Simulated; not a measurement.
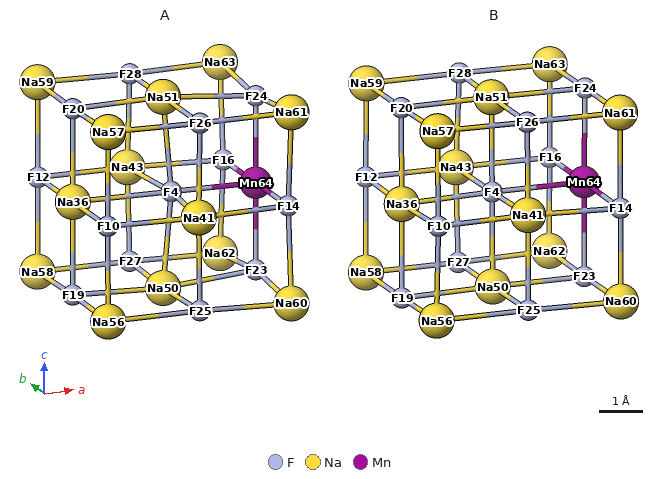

Two geometries of a defect cell of composition F$_{32}$Na$_{31}$Mn (cell charge +1), drawn at one scale. One is the start of a relaxation, the other its converged end. A ball-and-stick model of the atoms within 4.2 Å of the atom that moves most (axes of the cell of the calculation (origin shifted)), seen slightly off an axis.

These are results of DFT, PBEsol, PAW, plane waves, not measurements. (plane-wave cutoff 420 eV; k-point mesh 1 × 1 × 1; mesh shifted by (0.25, 0.25, 0.25); collinear spin; atoms relaxed in a fixed cell; force threshold 0.03 eV/Å; at most 80 steps)

Question: Which of the two is the end point?

Answer: Structure A is the relaxed one. The energy falls by 1.194 eV per cell of the calculation in 4 geometry steps. Largest force component: 1.4 eV/Å at the start, 0.0093 eV/Å at the end. F4 moves most: 0.21 Å along +a. By element the largest moves are F 0.21 Å, Na 0.09 Å, Mn 0.05 Å. The lattice vectors keep their values. Some distances before and after: F16–Mn64 2.361 → 2.137 Å, F23–Mn64 2.333 → 2.137 Å, F4–Na36 2.307 → 2.494 Å, F4–Mn64 2.313 → 2.137 Å. Bond angles that change, for instance: Na50–F4–Na51 179.6° → 169.8°, Na41–F4–Na43 179.3° → 169.8°, Na41–F4–Mn64 88.4° → 95.1°. The run took 5.6 s on 1 × NVIDIA GB200 with 8 threads of Arm Neoverse-V2, peak memory 1.9 GiB.

Limits of the set-up: the cell is charged, on a uniform background, and energies carry no finite-size correction.
